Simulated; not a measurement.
# Layer-resolved density of states of F/Ir(111)

The density of states of F/Ir(111), projected onto the atoms of each layer (PBEsol, 7 × 7 k-points in the plane). Symbols along the top name the layers, the dashed line is the Fermi level. The brightest or darkest 1 % of values share one colour.

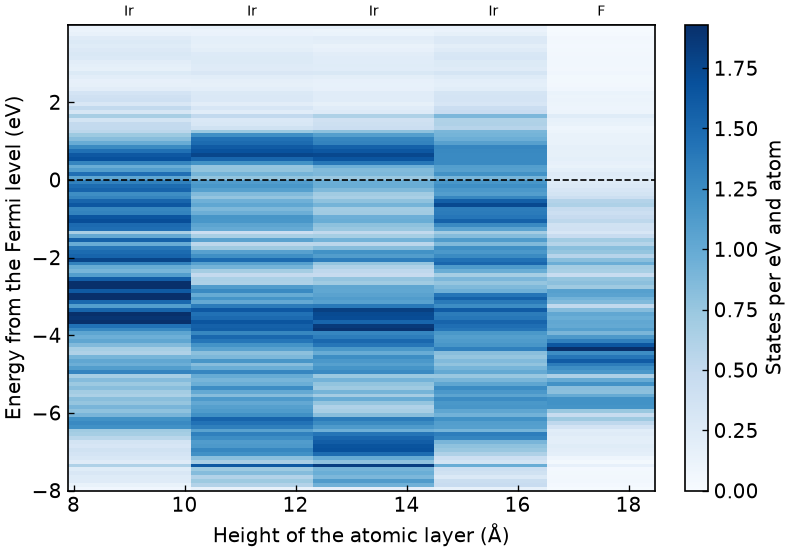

Within 1 eV of the Fermi level the Ir layer at 9.0 Å has the most states, 1.36 per eV and atom, and the F layer at 17.5 Å the fewest, 0.30. There is one F atom to 12.8 Å² of surface. F sits on the upper face alone, in fcc hollows; whether it would rather sit elsewhere isn't told here. The lower face is bare. Spin–orbit coupling is left out.

Values given without a source come from calculations.

Run time: 21 min on 4 threads of Arm Neoverse V1, shared host (relaxation of atoms and DOS, PBEsol, Ir8F, 18 atoms, k-mesh 7×7×1, cutoff 420 eV).
